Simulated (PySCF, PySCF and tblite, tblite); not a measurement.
# C5H12: conformers and averaged spectra, part 2 of 4

PySCF and tblite. Atoms count from 0. The steps go on from the part before.

## 8. Shieldings, conformer 1: PBE0/pcSseg-1

Job settings and geometry (Å):

```
{"job": {"xc": "PBE0", "basis": "pcSseg-1", "kind": "nmr", "pop": true}, "charge": 0, "multiplicity": 1}
C      2.411136    -0.167628    -0.220035
C      0.973884    -0.446335     0.189690
C      0.058416     0.760549     0.024142
C     -1.378375     0.544302     0.490069
C     -2.153436    -0.490694    -0.312248
H      2.847175     0.647529     0.380032
H      3.051317    -1.053995    -0.091862
H      2.472612     0.136493    -1.277810
H      0.945602    -0.777248     1.243707
H      0.584892    -1.294043    -0.399940
H      0.054367     1.068739    -1.037592
H      0.491313     1.611246     0.579735
H     -1.912893     1.508383     0.446266
H     -1.372306     0.254445     1.555879
H     -2.175921    -0.228149    -1.382867
H     -1.708644    -1.494689    -0.229427
H     -3.196139    -0.566877     0.032348
```

The program printed:

```text
coarse grid: 12872 points
cycle   1  E = -197.4100560343  dE =  1.398e-01  |g| = 4.030e-01  |ddm| = 3.288e+00
cycle   2  E = -197.3981945743  dE =  1.186e-02  |g| = 4.669e-01  |ddm| = 7.585e-01
cycle   3  E = -197.4562611425  dE = -5.807e-02  |g| = 2.237e-02  |ddm| = 4.055e-01
cycle   4  E = -197.4563387544  dE = -7.761e-05  |g| = 1.234e-02  |ddm| = 2.951e-02
cycle   5  E = -197.4563729549  dE = -3.420e-05  |g| = 3.345e-03  |ddm| = 1.188e-02
cycle   6  E = -197.4563755926  dE = -2.638e-06  |g| = 3.451e-04  |ddm| = 2.596e-03
final grid: 120504 points
cycle   7  E = -197.4880197684  dE = -3.048e-05  |g| = 8.112e-03  |ddm| = 2.283e-02
cycle   8  E = -197.4880135305  dE =  6.238e-06  |g| = 9.530e-03  |ddm| = 1.448e-02
cycle   9  E = -197.4880372516  dE = -2.372e-05  |g| = 3.038e-04  |ddm| = 7.769e-03
cycle  10  E = -197.4880372692  dE = -1.757e-08  |g| = 1.397e-04  |ddm| = 4.017e-04
cycle  11  E = -197.4880372737  dE = -4.530e-09  |g| = 2.914e-05  |ddm| = 1.182e-04
cycle  12  E = -197.4880372739  dE = -1.974e-10  |g| = 4.128e-06  |ddm| = 2.758e-05
converged SCF energy = -197.4880372739

GIAO shielding tensors (ppm)
atom      isotropic    diamagn.    paramagn.     s11        s22        s33       span
  0 C      167.583     245.055     -77.473    156.321    160.645    185.783     29.461
  1 C      160.463     248.286     -87.823    145.905    166.198    169.285     23.380
  2 C      148.671     248.755    -100.084    136.050    144.701    165.262     29.211
  3 C      159.059     246.081     -87.022    152.615    155.085    169.478     16.863
  4 C      169.910     246.967     -77.057    155.624    169.680    184.427     28.803
  5 H       30.383      28.813       1.570     26.356     28.417     36.374     10.018
  6 H       30.039      27.753       2.286     25.481     27.362     37.275     11.794
  7 H       30.427      29.107       1.320     26.306     28.595     36.380     10.074
  8 H       30.429      31.972      -1.543     25.464     30.294     35.529     10.065
  9 H       29.807      32.514      -2.707     24.100     31.102     34.219     10.118
 10 H       30.296      32.688      -2.392     26.243     30.163     34.481      8.238
 11 H       29.958      32.245      -2.287     25.050     29.903     34.922      9.872
 12 H       29.764      30.016      -0.252     24.401     28.614     36.277     11.877
 13 H       30.103      30.972      -0.869     25.794     29.020     35.497      9.703
 14 H       30.653      29.782       0.872     26.783     28.498     36.679      9.896
 15 H       30.142      30.541      -0.399     25.304     30.003     35.120      9.816
 16 H       30.201      27.867       2.335     25.779     27.415     37.410     11.632
```

It took 12 s on 1 thread of AMD EPYC 9R45, shared host; peak memory 0.75 GiB.

This run: HOMO -8.78 eV, LUMO 1.57 eV; dipole 0.05 D.

Orbitals, density, ELF and potential are computed afterwards from the orbital file.

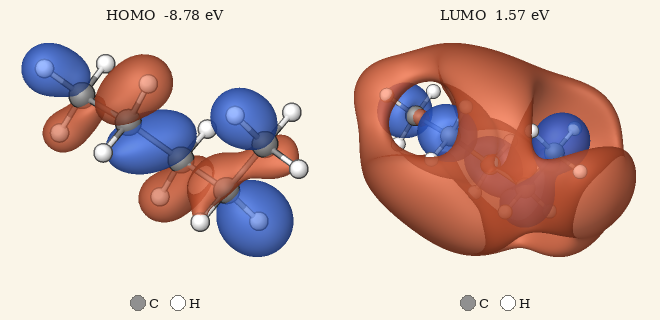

Frontier orbitals at PBE0/pcSseg-1; each surface holds 70 % of the orbital's density, blue and red mark the sign.

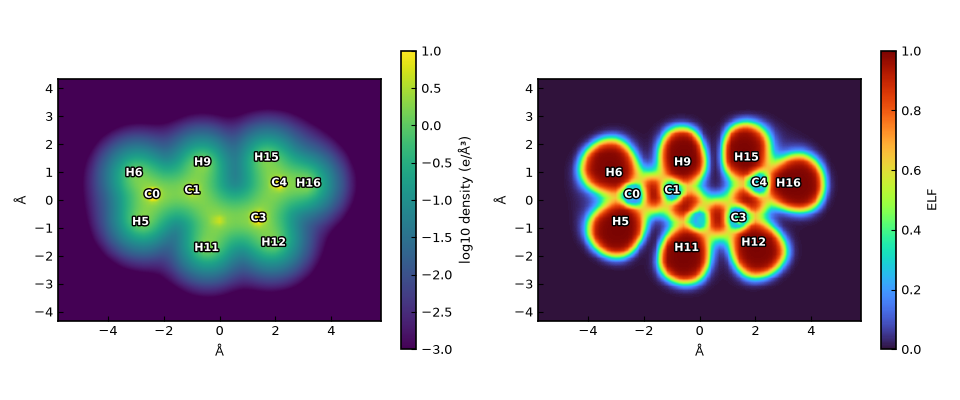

Density (left) and ELF (right) in a plane through or near 11 of the atoms.

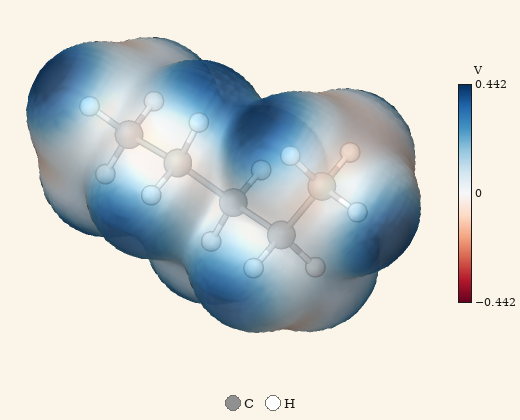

Electrostatic potential on the surface of density 0.002 e/bohr³; red is low, blue high. It runs from -0.09 to 0.44 V.

## 9. Single-point energy, conformer 1: PBE0/def2-TZVP

Changed since step 8:

```diff
@@ -1,2 +1,2 @@
-{"job": {"xc": "PBE0", "basis": "pcSseg-1", "kind": "nmr", "pop": true}, "charge": 0, "multiplicity": 1}
+{"job": {"xc": "PBE0", "basis": "def2-TZVP", "kind": "sp"}, "charge": 0, "multiplicity": 1}
 C      2.411136    -0.167628    -0.220035
```

The program printed:

```text
coarse grid: 12872 points
cycle   1  E = -197.5448979010  dE =  1.274e-01  |g| = 4.281e-01  |ddm| = 2.604e+00
cycle   2  E = -197.5289462012  dE =  1.595e-02  |g| = 5.031e-01  |ddm| = 7.436e-01
cycle   3  E = -197.5955393558  dE = -6.659e-02  |g| = 2.673e-02  |ddm| = 4.217e-01
cycle   4  E = -197.5956463941  dE = -1.070e-04  |g| = 1.664e-02  |ddm| = 3.340e-02
cycle   5  E = -197.5957107700  dE = -6.438e-05  |g| = 3.654e-03  |ddm| = 1.273e-02
cycle   6  E = -197.5957138343  dE = -3.064e-06  |g| = 5.062e-04  |ddm| = 2.554e-03
final grid: 120504 points
cycle   7  E = -197.5832578313  dE = -7.087e-05  |g| = 8.278e-03  |ddm| = 6.344e-02
cycle   8  E = -197.5832517186  dE =  6.113e-06  |g| = 9.535e-03  |ddm| = 1.388e-02
cycle   9  E = -197.5832750201  dE = -2.330e-05  |g| = 4.373e-04  |ddm| = 7.093e-03
cycle  10  E = -197.5832750596  dE = -3.952e-08  |g| = 1.955e-04  |ddm| = 5.756e-04
cycle  11  E = -197.5832750684  dE = -8.804e-09  |g| = 4.981e-05  |ddm| = 1.519e-04
cycle  12  E = -197.5832750690  dE = -5.676e-10  |g| = 6.835e-06  |ddm| = 4.039e-05
converged SCF energy = -197.5832750690
```

Run time: 6.8 s. Hardware: 1 thread of AMD EPYC 9R45, shared host; peak memory 0.93 GiB.

Key values: HOMO -8.73 eV, LUMO 1.24 eV; dipole 0.08 D.

## 10. Shieldings, conformer 2: PBE0/pcSseg-1

Job settings and geometry (Å):

```
{"job": {"xc": "PBE0", "basis": "pcSseg-1", "kind": "nmr", "pop": false}, "charge": 0, "multiplicity": 1}
C      2.445640     0.719103    -0.247978
C      1.343451    -0.181535     0.285886
C     -0.049405     0.227333    -0.172509
C     -1.160127    -0.668862     0.357336
C     -2.547033    -0.252280    -0.104894
H      2.300616     1.762622     0.075820
H      3.439330     0.398184     0.100401
H      2.463334     0.718142    -1.350025
H      1.372705    -0.189203     1.390166
H      1.534175    -1.224726    -0.023535
H     -0.082350     0.234812    -1.277893
H     -0.243983     1.271182     0.136562
H     -1.123334    -0.675432     1.461426
H     -0.962701    -1.710627     0.047377
H     -2.624073    -0.271298    -1.204226
H     -3.327329    -0.918279     0.294313
H     -2.785914     0.772893     0.221864
```

The program printed:

```text
coarse grid: 12872 points
cycle   1  E = -197.4121416411  dE =  1.395e-01  |g| = 4.008e-01  |ddm| = 3.293e+00
cycle   2  E = -197.4023284295  dE =  9.813e-03  |g| = 4.561e-01  |ddm| = 7.530e-01
cycle   3  E = -197.4580395820  dE = -5.571e-02  |g| = 1.854e-02  |ddm| = 3.987e-01
cycle   4  E = -197.4580872998  dE = -4.772e-05  |g| = 1.159e-02  |ddm| = 2.609e-02
cycle   5  E = -197.4581180016  dE = -3.070e-05  |g| = 3.076e-03  |ddm| = 1.126e-02
cycle   6  E = -197.4581202271  dE = -2.226e-06  |g| = 2.844e-04  |ddm| = 2.412e-03
final grid: 120504 points
cycle   7  E = -197.4891711611  dE = -3.152e-05  |g| = 8.376e-03  |ddm| = 2.339e-02
cycle   8  E = -197.4891653138  dE =  5.847e-06  |g| = 9.671e-03  |ddm| = 1.496e-02
cycle   9  E = -197.4891898988  dE = -2.459e-05  |g| = 2.496e-04  |ddm| = 7.987e-03
cycle  10  E = -197.4891899089  dE = -1.009e-08  |g| = 1.472e-04  |ddm| = 3.524e-04
cycle  11  E = -197.4891899141  dE = -5.217e-09  |g| = 2.143e-05  |ddm| = 1.228e-04
cycle  12  E = -197.4891899142  dE = -1.052e-10  |g| = 2.719e-06  |ddm| = 2.183e-05
converged SCF energy = -197.4891899142

GIAO shielding tensors (ppm)
atom      isotropic    diamagn.    paramagn.     s11        s22        s33       span
  0 C      167.618     245.108     -77.490    156.019    161.127    185.708     29.688
  1 C      157.169     247.200     -90.031    145.016    155.212    171.278     26.262
  2 C      146.142     250.141    -103.999    125.441    141.651    171.334     45.893
  3 C      157.165     247.201     -90.035    145.013    155.207    171.277     26.265
  4 C      167.627     245.103     -77.477    156.031    161.133    185.716     29.685
  5 H       30.359      29.078       1.281     26.344     28.557     36.176      9.832
  6 H       30.074      27.277       2.797     25.560     27.345     37.318     11.758
  7 H       30.359      29.078       1.281     26.344     28.557     36.176      9.832
  8 H       30.087      31.646      -1.558     25.260     30.120     34.882      9.622
  9 H       30.087      31.644      -1.558     25.259     30.119     34.882      9.622
 10 H       30.259      33.532      -3.273     26.022     31.017     33.738      7.717
 11 H       30.260      33.533      -3.273     26.020     31.021     33.739      7.719
 12 H       30.087      31.645      -1.558     25.259     30.121     34.881      9.622
 13 H       30.087      31.644      -1.557     25.261     30.118     34.882      9.621
 14 H       30.359      29.076       1.283     26.343     28.556     36.177      9.834
 15 H       30.074      27.275       2.799     25.559     27.345     37.319     11.759
 16 H       30.359      29.078       1.282     26.344     28.558     36.176      9.832
```

Wall time 7.8 s (1 thread of AMD EPYC 9R45, shared host); peak memory 0.73 GiB.

Key values: HOMO -8.91 eV, LUMO 1.58 eV; dipole 0.06 D.

## 11. Single-point energy, conformer 2: PBE0/def2-TZVP

Changed since step 10:

```diff
@@ -1,2 +1,2 @@
-{"job": {"xc": "PBE0", "basis": "pcSseg-1", "kind": "nmr", "pop": false}, "charge": 0, "multiplicity": 1}
+{"job": {"xc": "PBE0", "basis": "def2-TZVP", "kind": "sp"}, "charge": 0, "multiplicity": 1}
 C      2.445640     0.719103    -0.247978
```

The program printed:

```text
coarse grid: 12872 points
cycle   1  E = -197.5469209698  dE =  1.273e-01  |g| = 4.256e-01  |ddm| = 2.595e+00
cycle   2  E = -197.5336013200  dE =  1.332e-02  |g| = 4.906e-01  |ddm| = 7.372e-01
cycle   3  E = -197.5972177268  dE = -6.362e-02  |g| = 2.190e-02  |ddm| = 4.167e-01
cycle   4  E = -197.5972801434  dE = -6.242e-05  |g| = 1.516e-02  |ddm| = 2.739e-02
cycle   5  E = -197.5973340884  dE = -5.394e-05  |g| = 3.320e-03  |ddm| = 1.129e-02
cycle   6  E = -197.5973366230  dE = -2.535e-06  |g| = 4.381e-04  |ddm| = 2.252e-03
final grid: 120504 points
cycle   7  E = -197.5845451363  dE = -7.226e-05  |g| = 8.515e-03  |ddm| = 7.105e-02
cycle   8  E = -197.5845392101  dE =  5.926e-06  |g| = 9.710e-03  |ddm| = 1.407e-02
cycle   9  E = -197.5845635288  dE = -2.432e-05  |g| = 3.338e-04  |ddm| = 7.297e-03
cycle  10  E = -197.5845635481  dE = -1.926e-08  |g| = 1.988e-04  |ddm| = 4.603e-04
cycle  11  E = -197.5845635575  dE = -9.402e-09  |g| = 3.917e-05  |ddm| = 1.441e-04
cycle  12  E = -197.5845635578  dE = -3.523e-10  |g| = 4.705e-06  |ddm| = 3.378e-05
converged SCF energy = -197.5845635578
```

It took 6.8 s on 1 thread of AMD EPYC 9R45, shared host; peak memory 0.9 GiB.

Key values: HOMO -8.87 eV, LUMO 1.22 eV; dipole 0.09 D.

## 12. Shieldings, conformer 3: PBE0/pcSseg-1

Job settings and geometry (Å):

```
{"job": {"xc": "PBE0", "basis": "pcSseg-1", "kind": "nmr", "pop": false}, "charge": 0, "multiplicity": 1}
C      1.839685     0.742103    -0.245017
C      1.111696    -0.534652    -0.640345
C      0.033385    -0.976066     0.347526
C     -1.094053     0.026647     0.586477
C     -1.880449     0.394389    -0.663501
H      1.163867     1.611715    -0.224079
H      2.289008     0.651240     0.757975
H      2.650560     0.977180    -0.951429
H      1.843658    -1.353828    -0.743820
H      0.668713    -0.410108    -1.644208
H      0.511575    -1.208559     1.315737
H     -0.404387    -1.925948    -0.007739
H     -0.685943     0.942998     1.048113
H     -1.782424    -0.396934     1.337582
H     -2.721006     1.064627    -0.426486
H     -1.253043     0.909818    -1.407818
H     -2.297838    -0.502590    -1.150586
```

The program printed:

```text
coarse grid: 12872 points
cycle   1  E = -197.4092291174  dE =  1.378e-01  |g| = 4.057e-01  |ddm| = 3.285e+00
cycle   2  E = -197.3945092888  dE =  1.472e-02  |g| = 4.815e-01  |ddm| = 7.701e-01
cycle   3  E = -197.4557579606  dE = -6.125e-02  |g| = 2.672e-02  |ddm| = 4.173e-01
cycle   4  E = -197.4558863060  dE = -1.283e-04  |g| = 1.127e-02  |ddm| = 3.304e-02
cycle   5  E = -197.4559133607  dE = -2.705e-05  |g| = 3.810e-03  |ddm| = 1.138e-02
cycle   6  E = -197.4559168180  dE = -3.457e-06  |g| = 4.161e-04  |ddm| = 3.094e-03
final grid: 120504 points
cycle   7  E = -197.4870907632  dE = -3.556e-05  |g| = 8.462e-03  |ddm| = 2.561e-02
cycle   8  E = -197.4870826348  dE =  8.128e-06  |g| = 1.021e-02  |ddm| = 1.520e-02
cycle   9  E = -197.4871096332  dE = -2.700e-05  |g| = 3.715e-04  |ddm| = 8.324e-03
cycle  10  E = -197.4871096619  dE = -2.874e-08  |g| = 1.202e-04  |ddm| = 4.675e-04
cycle  11  E = -197.4871096650  dE = -3.102e-09  |g| = 4.149e-05  |ddm| = 1.158e-04
cycle  12  E = -197.4871096655  dE = -4.125e-10  |g| = 5.397e-06  |ddm| = 3.793e-05
converged SCF energy = -197.4871096655

GIAO shielding tensors (ppm)
atom      isotropic    diamagn.    paramagn.     s11        s22        s33       span
  0 C      171.790     247.292     -75.502    157.793    172.576    185.001     27.208
  1 C      164.424     246.916     -82.493    154.489    165.214    173.568     19.079
  2 C      152.096     247.250     -95.154    144.722    151.461    160.104     15.382
  3 C      164.430     247.102     -82.672    154.533    165.192    173.564     19.031
  4 C      171.779     247.119     -75.340    157.734    172.580    185.024     27.290
  5 H       30.214      30.852      -0.639     25.298     30.281     35.061      9.763
  6 H       30.743      29.736       1.007     26.770     28.271     37.187     10.417
  7 H       30.256      28.303       1.954     25.844     27.370     37.555     11.711
  8 H       29.999      30.045      -0.046     24.519     28.684     36.793     12.274
  9 H       29.843      31.493      -1.650     25.798     29.135     34.596      8.798
 10 H       29.951      31.406      -1.455     25.271     28.639     35.943     10.672
 11 H       29.954      31.282      -1.329     25.283     28.639     35.939     10.656
 12 H       29.846      31.833      -1.987     25.800     29.146     34.591      8.792
 13 H       30.001      30.349      -0.349     24.522     28.684     36.796     12.273
 14 H       30.255      28.369       1.887     25.843     27.368     37.555     11.712
 15 H       30.214      30.710      -0.496     25.298     30.285     35.060      9.762
 16 H       30.743      29.507       1.236     26.770     28.271     37.189     10.419
```

Wall time 7.7 s (1 thread of AMD EPYC 9R45, shared host); peak memory 0.76 GiB.

In short: HOMO -8.81 eV, LUMO 1.40 eV; dipole 0.03 D.

## 13. Single-point energy, conformer 3: PBE0/def2-TZVP

Changed since step 12:

```diff
@@ -1,2 +1,2 @@
-{"job": {"xc": "PBE0", "basis": "pcSseg-1", "kind": "nmr", "pop": false}, "charge": 0, "multiplicity": 1}
+{"job": {"xc": "PBE0", "basis": "def2-TZVP", "kind": "sp"}, "charge": 0, "multiplicity": 1}
 C      1.839685     0.742103    -0.245017
```

The program printed:

```text
coarse grid: 12872 points
cycle   1  E = -197.5433066910  dE =  1.257e-01  |g| = 4.309e-01  |ddm| = 2.618e+00
cycle   2  E = -197.5236175480  dE =  1.969e-02  |g| = 5.201e-01  |ddm| = 7.702e-01
cycle   3  E = -197.5942646247  dE = -7.065e-02  |g| = 3.245e-02  |ddm| = 4.520e-01
cycle   4  E = -197.5944571674  dE = -1.925e-04  |g| = 1.583e-02  |ddm| = 4.632e-02
cycle   5  E = -197.5945142336  dE = -5.707e-05  |g| = 4.189e-03  |ddm| = 1.477e-02
cycle   6  E = -197.5945183008  dE = -4.067e-06  |g| = 6.154e-04  |ddm| = 2.962e-03
final grid: 120504 points
cycle   7  E = -197.5821306418  dE = -7.981e-05  |g| = 8.532e-03  |ddm| = 8.525e-02
cycle   8  E = -197.5821229208  dE =  7.721e-06  |g| = 1.008e-02  |ddm| = 1.544e-02
cycle   9  E = -197.5821487633  dE = -2.584e-05  |g| = 5.625e-04  |ddm| = 7.801e-03
cycle  10  E = -197.5821488345  dE = -7.121e-08  |g| = 1.797e-04  |ddm| = 8.748e-04
cycle  11  E = -197.5821488417  dE = -7.158e-09  |g| = 5.989e-05  |ddm| = 1.895e-04
cycle  12  E = -197.5821488425  dE = -8.324e-10  |g| = 9.672e-06  |ddm| = 4.896e-05
converged SCF energy = -197.5821488425
```

Run time: 7 s. Hardware: 1 thread of AMD EPYC 9R45, shared host; peak memory 0.93 GiB.

In short: HOMO -8.76 eV, LUMO 1.11 eV; dipole 0.07 D.

(Part 2 of 4 ends here.)
